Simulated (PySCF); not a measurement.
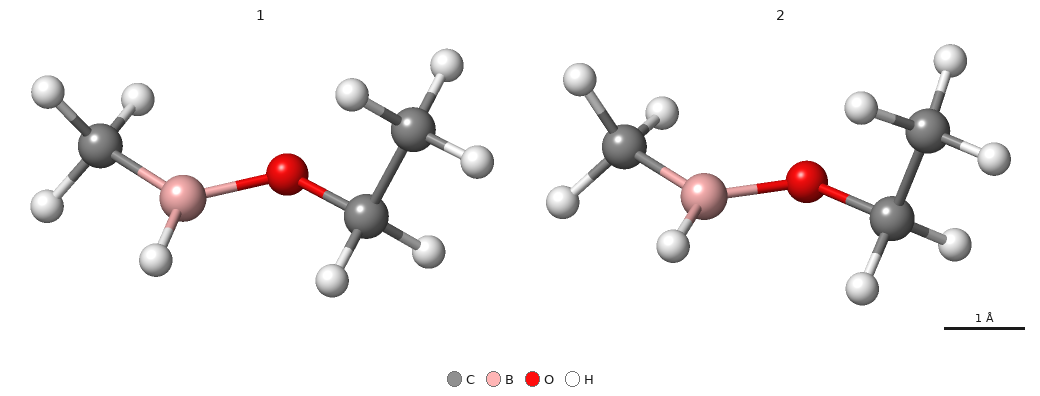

Two geometries of C3H9BO, drawn at one scale. One is the start of a relaxation, the other its converged end. The picture is a ball-and-stick view, seen at a tilt.

Theory: PBE0-D3(BJ)/def2-SVP geometry optimisation, gas phase (PySCF). 

> Which of the two is the end point?

Structure 1 is the relaxed one. The start comes from GFN2-xTB. Its atoms were then displaced at random by about 0.01 Å. The largest moves after the best rigid fit, 0.23 Å, are those of H atoms. By element the largest moves are H 0.23 Å, O 0.11 Å, C 0.09 Å, B 0.07 Å. Some distances before and after: C–O 1.458 → 1.411 Å, B–O 1.323 → 1.347 Å, C–H 1.085 → 1.103 Å, C–C 1.495 → 1.512 Å. Among the angles between lasting bonds that change: O–B–H 122.0° → 118.3°, C–B–O 116.8° → 119.8°, H–C–H 111.2° → 108.4°. Over 8 geometry steps the energy falls by 9.57 kJ/mol.

Cost: the PBE0-D3(BJ)/def2-SVP geometry optimisation behind this (14 atoms in its input) needed 34 s of wall time on one thread of Arm Neoverse V2, with a peak memory of 0.48 GiB. The host was shared with other jobs.
